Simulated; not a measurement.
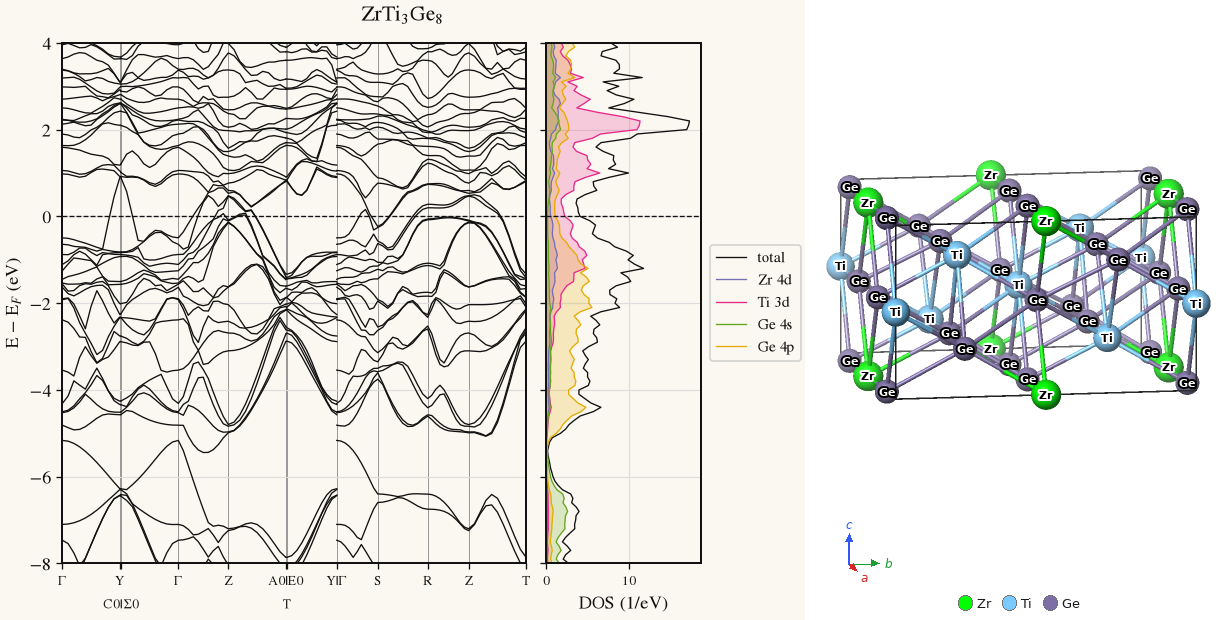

Band structure and density of states, beside the structure. Energies are counted from the Fermi level. The partial curves are projected on Löwdin-orthogonalised atomic shells.

The material is ZrTi3Ge8, space group C222 (No. 21), 12 atoms in the cell; a = 6.26 Å, b = 6.26 Å, c = 5.13 Å, α = 90.00°, β = 90.00°, γ = 91.05°.

Level of theory: DFT PBE, scalar-relativistic, plane waves, PAW, no spin polarisation, 6×6×8 k mesh, 420 eV cutoff, Gaussian smearing of 0.1 eV.

Q: Is there a gap at the Fermi level?

A: A metal: bands cross the Fermi level along this path.

Q: Where is the tallest peak in the window, and which states make it?

A: The tallest peak in the window is at 2.2 eV; by projected weight it is Ti 3d (65 %) and Ge 4p (15 %).

Q: What carries the states at the Fermi level?

A: By projected weight, the states within 0.3 eV of the Fermi level are Ti 3d (55 %), Ge 4p (25 %) and Zr 4d (15 %).

Q: Which levels at Y lie nearest to the Fermi level?

A: At Y the nearest levels lie 0.82 eV below and 0.90 eV above the Fermi level.

Q: What is the density of states at the Fermi level?

A: The density of states at the Fermi level is about 4.6 per eV and cell (mean within 0.25 eV), or 0.38 per atom.

The structure is an invented one, so it need not be a known or stable phase.

Cost: a run of the PBE single point behind this (12 atoms in its input) took 3.2 min on 4 threads of Arm Neoverse V2, with a peak memory of 2.2 GiB. Command: `dft run input.yaml --threads 4 --pin off --max-ram 8192MiB --backend cpu --events-out ev --progress --plain --runs-dir out`. The host was shared with other jobs. The program was a development build.
